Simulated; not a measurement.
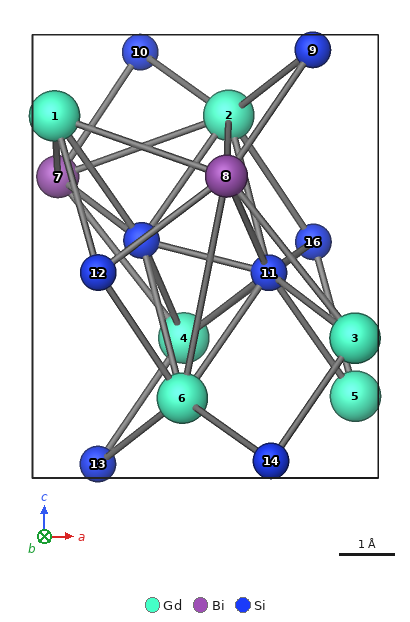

The input geometry (ball-and-stick view of the cell of the calculation, along the b axis; atoms are numbered from 1 in the order of the input). An atom can appear more than once, as a periodic image.

**Run report: Gd₃BiSi₄, geometry relaxation (part 1 of 2)**

Gd₃BiSi₄ (16 atoms in the cell), computed with DFT PBEsol, scalar-relativistic, plane waves, PAW.

The run did not end well. It belongs to a series of runs on one base structure; here: 6 Gd, 2 Bi on the 8 sites of Gd, cell and atoms relaxed. Figures and captions count atoms from 1; the log counts them from 0 in places.

**The program's output**
```
Gd: projections on atomic orbitals take those of the free atom [Kr 4d10] 4f7 5s2 5p6 5d1 6s2, of charge +0.00 (hamiltonian.pseudopotentials.projection_atoms); the dataset's partial waves leave at most 2.5e-4 of an orbital's norm unspanned inside its sphere
Engine: dft, aarch64-unknown-linux-gnu
Pseudopotentials: kind: paw
Pseudopotential: Gd, paw, valence charge 18, recommended cutoff 420 eV (normal), Gd.paw
Pseudopotential: Bi, paw, valence charge 15, recommended cutoff 420 eV (normal), Bi.paw
Pseudopotential: Si, paw, valence charge 4, recommended cutoff 420 eV (normal), Si.paw
Functional definition: PBEsol
  exchange = pbesol_x
  correlation = pbesol_c
Crystal: 16 atoms, lattice volume = 353.567 Å³
Basis set: ecut = 420 eV, 6937 PW (Γ), exchange–correlation on 96×96×120 points (8 copies of the dense FFT grid, shifted against one another)
Bands: 128, of which v1, the nominal top of the filled ones, is band 85 counted from 1 (84 counted from 0)
Symmetry: 1 space group operations
Space group: P1 (ITA 1), of the structure as read, at distance tolerance 7.1e-5 Å
Magnetic group: BNS 1.1 (UNI 1), of the structure as read, at distance tolerance 7.1e-5 Å
k-points: 36 of 64 (time reversal used)
Non-local potential: Gd, projectors of the file, l = 0: 3, l = 1: 2, l = 2: 2, l = 3: 3
Non-local potential: Bi, projectors of the file, l = 0: 2, l = 1: 2, l = 2: 2, l = 3: 2
Non-local potential: Si, projectors of the file, l = 0: 2, l = 1: 2, l = 2: 2
PAW form: soft (Blöchl's): semilocal exchange-correlation on the pseudo side does not see the compensation charge
PAW frozen core: Gd, regenerated for the run's functional, and the local potential with it (the file was generated under x = pbe(κ = 0.804, μ = 0.2195149727645171), c = pbe(β = 0.06672455060314922))
PAW frozen core: Bi, regenerated for the run's functional, and the local potential with it (the file was generated under x = pbe(κ = 0.804, μ = 0.2195149727645171), c = pbe(β = 0.06672455060314922))
PAW frozen core: Si, regenerated for the run's functional, and the local potential with it (the file was generated under x = pbe(κ = 0.804, μ = 0.2195149727645171), c = pbe(β = 0.06672455060314922))
PAW one-centre angular grid: Gd, 590 points (default); XC on 64 Gauss nodes
PAW one-centre angular grid: Bi, 590 points (default); XC on 64 Gauss nodes
PAW one-centre angular grid: Si, 110 points (default); XC on 64 Gauss nodes
Initial density: superposition of atomic densities (chi_scale 0.1, normalization cell, long waves kept (reshape's long-wave potential 0.07 eV rms))
Starting moments: Σ|m| = 42 μB on 6 of 16 sites
Initial wavefunctions: pseudopotential atomic-orbital guess
Functional: x = pbesol(κ = 0.804, μ = 0.12345679012345678), c = pbesol(β = 0.046)
SCF iter   1: F=—  HF=-84825.142126 eV  |F-HF|=—  |Δ(HF+E_count)|=         —  Δρ=2.15e-1 (↑1.68e-1 ↓2.15e-1)  dr2=5.29e1  dr2_m=1.17e2  M=44.764 μB ∫|m|=45.516 μB  β_m=1.00  ethr=3.10e-3  ⟨swp⟩=6.3  Hψ=37853  notcnv=0  defer=85
preconditioner: auto → Kerker (q_TF=auto, 2.415 Å⁻¹)  [metal: Δε(μ)=0.001 eV  Ē_g=11.092 eV  σ=0.050 eV  W_gap=0.01  n_scr=84 (ndim 8)  ℏωp=24.8 eV  f_vac=0.000  D(μ)=10.34/eV (n_scr^D=70)]
spin=Collinear: Kerker preconditioning applied to the charge; magnetization (m = ρ↑ − ρ↓) channel mixes plain (no charge-response kernel on spin).
SCF iter   2: F=—  HF=-84801.986979 eV  |F-HF|=—  |Δ(HF+E_count)|=    2.32e1  Δρ=2.40e-2 (↑1.70e-2 ↓2.40e-2)  dr2=3.41e1  dr2_m=3.52e-1  M=41.764 μB ∫|m|=42.637 μB  β_m=0.30  ethr=3.10e-3  ⟨swp⟩=3.0  Hψ=20565  notcnv=0  defer=1169
SCF iter   3: F=—  HF=-84819.257607 eV  |F-HF|=—  |Δ(HF+E_count)|=    1.73e1  Δρ=3.43e-2 (↑1.39e-2 ↓3.43e-2)  dr2=1.58e1  dr2_m=5.75e-1  M=43.339 μB ∫|m|=44.227 μB  β_m=1.00  ethr=3.10e-3  ⟨swp⟩=3.8  Hψ=24773  notcnv=0  defer=1174
SCF iter   4: F=—  HF=-84823.389217 eV  |F-HF|=—  |Δ(HF+E_count)|=    4.13e0  Δρ=1.30e-2 (↑8.97e-3 ↓1.30e-2)  dr2=2.16e0  dr2_m=3.02e-2  M=43.108 μB ∫|m|=43.917 μB  β_m=0.30  ethr=3.10e-3  ⟨swp⟩=3.9  Hψ=20238  notcnv=0  defer=1161
SCF iter   5: F=—  HF=-84827.910674 eV  |F-HF|=—  |Δ(HF+E_count)|=    4.52e0  Δρ=6.08e-3 (↑3.76e-3 ↓6.08e-3)  dr2=5.03e-1  dr2_m=2.47e-2  M=42.955 μB ∫|m|=43.714 μB  β_m=0.30  ethr=1.27e-3  ⟨swp⟩=3.0  Hψ=18195  notcnv=0  defer=1168
SCF iter   6: F=—  HF=-84830.611811 eV  |F-HF|=—  |Δ(HF+E_count)|=    2.70e0  Δρ=3.32e-2 (↑5.33e-3 ↓3.32e-2)  dr2=6.43e0  dr2_m=6.86e-1  M=41.846 μB ∫|m|=42.578 μB  β_m=0.27  ethr=2.96e-4  ⟨swp⟩=4.1  Hψ=20947  notcnv=0  defer=1179
Mixer restart at iter 6: flushing history
SCF iter   7: F=—  HF=-84831.799835 eV  |F-HF|=—  |Δ(HF+E_count)|=    1.19e0  Δρ=1.56e-2 (↑3.43e-3 ↓1.56e-2)  dr2=1.32e0  dr2_m=1.65e-1  M=42.937 μB ∫|m|=43.638 μB  β_m=0.20  ethr=2.96e-4  ⟨swp⟩=5.1  Hψ=23350  notcnv=0  defer=1289
Mixer restart at iter 7: flushing history
SCF iter   8: F=—  HF=-84831.903320 eV  |F-HF|=—  |Δ(HF+E_count)|=   1.03e-1  Δρ=1.05e-2 (↑2.56e-3 ↓1.05e-2)  dr2=3.37e-1  dr2_m=1.25e-1  M=43.022 μB ∫|m|=43.724 μB  β_m=1.00  ethr=2.96e-4  ⟨swp⟩=4.1  Hψ=21735  notcnv=0  defer=1161
SCF iter   9: F=—  HF=-84832.149909 eV  |F-HF|=—  |Δ(HF+E_count)|=   2.47e-1  Δρ=1.18e-3 (↑9.79e-4 ↓1.18e-3)  dr2=7.89e-3  dr2_m=2.33e-3  M=42.926 μB ∫|m|=43.611 μB  β_m=0.30  ethr=1.98e-4  ⟨swp⟩=3.7  Hψ=21641  notcnv=0  defer=1172
SCF iter  10: F=—  HF=-84832.402739 eV  |F-HF|=—  |Δ(HF+E_count)|=   2.53e-1  Δρ=1.07e-3 (↑9.08e-4 ↓1.07e-3)  dr2=1.56e-2  dr2_m=6.03e-4  M=42.987 μB ∫|m|=43.667 μB  β_m=0.30  ethr=4.64e-6  ⟨swp⟩=2.5  Hψ=16907  notcnv=0  defer=1173
Mixer restart at iter 10: flushing history
spin-set hold released at iteration 10 (site moments contracting): the magnetisation degrees of freedom join the quasi-Newton model from the next iteration; the mixer history was flushed
SCF iter  11: F=—  HF=-84832.529562 eV  |F-HF|=—  |Δ(HF+E_count)|=   1.27e-1  Δρ=8.09e-4 (↑6.43e-4 ↓8.09e-4)  dr2=7.87e-3  dr2_m=4.44e-4  M=42.990 μB ∫|m|=43.666 μB  β_m=0.65  ethr=4.64e-6  ⟨swp⟩=2.0  Hψ=15129  notcnv=0  defer=1173
SCF iter  12: F=—  HF=-84832.658761 eV  |F-HF|=—  |Δ(HF+E_count)|=   1.29e-1  Δρ=1.04e-3 (↑5.28e-4 ↓1.04e-3)  dr2=1.03e-2  dr2_m=2.76e-4  M=43.021 μB ∫|m|=43.686 μB  β_m=0.51  ethr=4.63e-6  ⟨swp⟩=2.5  Hψ=17023  notcnv=0  defer=1174
SCF iter  13: F=—  HF=-84832.656224 eV  |F-HF|=—  |Δ(HF+E_count)|=   2.54e-3  Δρ=2.41e-4 (↑1.38e-4 ↓2.41e-4)  dr2=5.21e-4  dr2_m=3.78e-5  M=43.002 μB ∫|m|=43.668 μB  β_m=0.67  ethr=4.63e-6  ⟨swp⟩=2.2  Hψ=15942  notcnv=0  defer=1174
SCF iter  14: F=—  HF=-84832.656096 eV  |F-HF|=—  |Δ(HF+E_count)|=   1.28e-4  Δρ=1.20e-4 (↑6.76e-5 ↓1.20e-4)  dr2=1.26e-4  dr2_m=1.31e-5  M=42.998 μB ∫|m|=43.663 μB  β_m=0.84  ethr=3.07e-7  ⟨swp⟩=2.3  Hψ=11970  notcnv=0  defer=1174
SCF iter  15: F=—  HF=-84832.656132 eV  |F-HF|=—  |Δ(HF+E_count)|=   3.66e-5  Δρ=8.62e-5 (↑5.21e-5 ↓8.62e-5)  dr2=8.16e-5  dr2_m=2.34e-6  M=42.998 μB ∫|m|=43.663 μB  β_m=0.74  ethr=7.42e-8  ⟨swp⟩=2.0  Hψ=14495  notcnv=0  defer=1174
SCF iter  16: F=—  HF=-84832.655956 eV  |F-HF|=—  |Δ(HF+E_count)|=   1.77e-4  Δρ=8.66e-5 (↑3.49e-5 ↓8.66e-5)  dr2=5.53e-5  dr2_m=2.71e-6  M=42.994 μB ∫|m|=43.658 μB  β_m=0.70  ethr=4.80e-8  ⟨swp⟩=2.0  Hψ=14513  notcnv=0  defer=1174
SCF iter  17: F=—  HF=-84832.655948 eV  |F-HF|=—  |Δ(HF+E_count)|=   7.73e-6  Δρ=3.14e-5 (↑1.53e-5 ↓3.14e-5)  dr2=9.37e-6  dr2_m=2.81e-7  M=42.995 μB ∫|m|=43.659 μB  β_m=0.65  ethr=3.25e-8  ⟨swp⟩=1.9  Hψ=10112  notcnv=0  defer=1174
SCF iter  18: F=—  HF=-84832.655946 eV  |F-HF|=—  |Δ(HF+E_count)|=   1.62e-6  Δρ=1.40e-5 (↑5.97e-6 ↓1.40e-5)  dr2=2.02e-6  dr2_m=7.78e-8  M=42.996 μB ∫|m|=43.659 μB  β_m=0.55  ethr=5.51e-9  ⟨swp⟩=2.0  Hψ=10460  notcnv=0  defer=1174
SCF iter  19: F=-84832.655946 eV  HF=-84832.655946 eV  |F-HF|=4.52e-8  |Δ(HF+E_count)|=   3.12e-7  Δρ=2.78e-6 (↑1.63e-6 ↓2.78e-6)  dr2=8.37e-8  dr2_m=6.47e-9  M=42.996 μB ∫|m|=43.659 μB  ethr=5.88e-11  ⟨swp⟩=14.2  Hψ=53998  notcnv=0
SCF 1 converged in 19 iterations: F = -84832.655946 eV  dr2 = 8.37e-8
  greatest PAW one-centre occupation: 0.998 electrons in one spin orbital (limit 2), on the Gd atom at site 2 (counted from 0), in its partial waves of l = 0
relax step   1: F+E_penalty+E_count = -84832.65594589 eV  Δ(F+E_penalty+E_count) = +0.000e0 eV  max|allowed force component| = 7.925e-1 eV/Å  Δτ_max = 0.0000 Å  P = -0.888 GPa  Ω = 353.567 Å³  (19 SCF iters, dr2 threshold 1.00e-7 eV, accepted)
Crystal: 16 atoms, lattice volume = 345.401 Å³
Basis set: ecut = 420 eV, 6769 PW (Γ), exchange–correlation on 96×96×120 points (8 copies of the dense FFT grid, shifted against one another)
Initial density: handed on by an earlier stage of this run
Starting moments: Σ|m| = 42 μB on 6 of 16 sites; this step starts from the density that it was given
Initial wavefunctions: those handed on with the density
iter 1 solved again at ethr=6.83e-4 eV; its pass at ethr=3.10e-3 eV (dr2=1.16e0 eV) is discarded
SCF iter   1: F=—  HF=-84827.864476 eV  |F-HF|=—  |Δ(HF+E_count)|=         —  Δρ=7.79e-2 (↑6.23e-2 ↓7.79e-2)  dr2=1.17e0  dr2_m=1.55e1  M=43.044 μB ∫|m|=43.655 μB  β_m=0.30  ethr=6.83e-4  ⟨swp⟩=2.8  Hψ=50062  notcnv=0
preconditioner: auto → Kerker (q_TF=auto, 2.424 Å⁻¹)  [metal: Δε(μ)=0.003 eV  Ē_g=12.209 eV  σ=0.050 eV  W_gap=0.03  n_scr=80 (ndim 8)  ℏωp=25.1 eV  f_vac=0.000  D(μ)=9.95/eV (n_scr^D=70)]
spin=Collinear: Kerker preconditioning applied to the charge; magnetization (m = ρ↑ − ρ↓) channel mixes plain (no charge-response kernel on spin).
SCF iter   2: F=—  HF=-84830.317132 eV  |F-HF|=—  |Δ(HF+E_count)|=    2.45e0  Δρ=5.59e-2 (↑4.58e-2 ↓5.59e-2)  dr2=6.00e-1  dr2_m=8.15e0  M=42.905 μB ∫|m|=43.536 μB  β_m=0.65  ethr=6.83e-4  ⟨swp⟩=2.8  Hψ=20661  notcnv=0
```

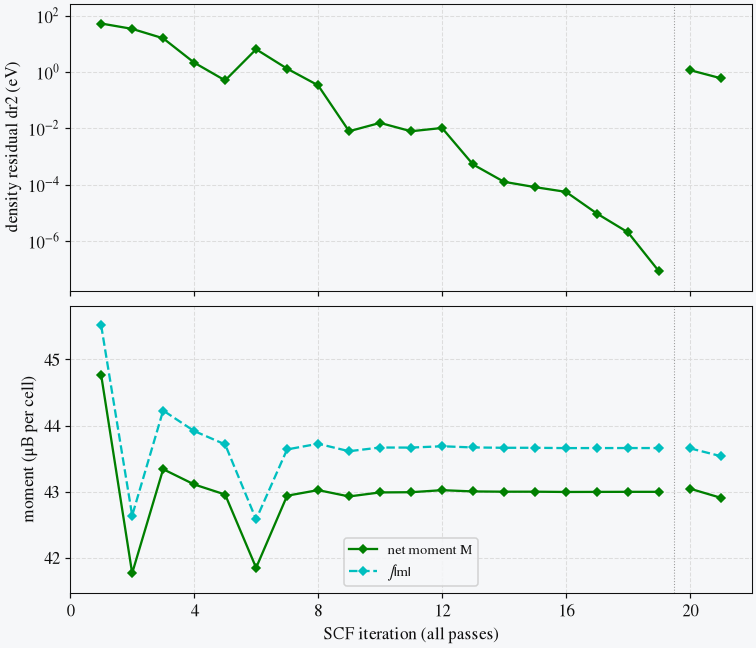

Convergence of the self-consistent field: density residual dr2 and magnetic moment against the SCF iteration. Dotted lines part the SCF passes that the log prints in full. The net moment goes from 44.8 to 42.9 μB per cell.

```
Step cancelled. What follows is not a result of the run: it is the report of the last solve that finished, which converged after 19 SCF iterations.
Magnetization: 42.9956 μB (106.4978 up, 63.5022 down)
Absolute magnetization: 43.6615 μB (∫|ρ↑−ρ↓|, with the PAW one-centre terms)
Spin contamination: 0.1930 ħ² per cell (⟨S²⟩ above its minimum at these occupations)
Per-site moments (μB) at R_I (Å): [(6.975212298793613, 1.2245747006736016), (6.973802051127395, 1.2238775098019914), (6.996140694232624, 1.2180890249286611), (6.992687289459769, 1.2103741172463696), (7.022762976628796, 1.2255968883952786), (7.02112787760031, 1.2215916071918465), (-0.018438479933986708, 1.2290106467668123), (-0.017796280895458157, 1.2089301840905762), (-0.018452532548566054, 1.0013326038783505), (-0.018025034030633207, 0.9997879162120137), (-0.023364577302784077, 0.9967079589779715), (-0.023657466325288763, 1.010120868443636), (-0.032076504497027834, 0.9997879162120137), (-0.031981624901421486, 1.0013326038783505), (-0.020632029238162694, 0.9967079589779715), (-0.021470017217203492, 1.0157851340254649)]
Free energy (F): -84832.655946 eV
Harris-Foulkes:  -84832.655946 eV  (|F-HF|=4.52e-8)
Internal energy: -84832.646434 eV  (E = F + TS)
E sigma→0 (E₀):  -84832.651190 eV
Entropy (-TS):   -0.009512 eV (-0.595 meV/atom)
Fermi energy:    12.316228 eV
--- Per-component energies (eV) ---
  E_band       = -99.548318
  E_kinetic    = 3360.040711
  E_local      = -16270.291178  (includes V_loc(G=0)·N_el)
  E_nonlocal   = 3083.741871
  E_hartree    = 6572.459790
  E_xc         = -2138.363171
  E_vxc        = -2191.106700  (∫ρ·V_xc dr)
  E_paw        = -63090.338457  (= ΣΔE_a)
  E_vpaw       = -1226.861725  (= ΣTr[D̂ρ^β])
  E_aug_tail   = -0.000864  (compensation charges beyond the density's cutoff)
  E_ewald      = -16354.294150
  E_core_change = 4.399015  (= ΣΔE_core)
  E_smearing   = -0.009512  (= −TS)
  E_closure    = -0.000000  (closes the sum)
  Σ components = -84832.655946   (vs F -84832.655946, Δ=0.00e0)
```

Run time: the PBEsol cell relaxation behind this (16 atoms in its input) was stopped at its time limit after 2.1 min of wall time on 8 threads of Arm Neoverse V2, with a peak memory of 3.4 GiB. Command: `dft run input.yaml --threads 8 --pin off --max-ram 14336MiB --backend cpu --events-out ev --progress --plain --runs-dir out`. The host was shared with other jobs. The program was a development build.
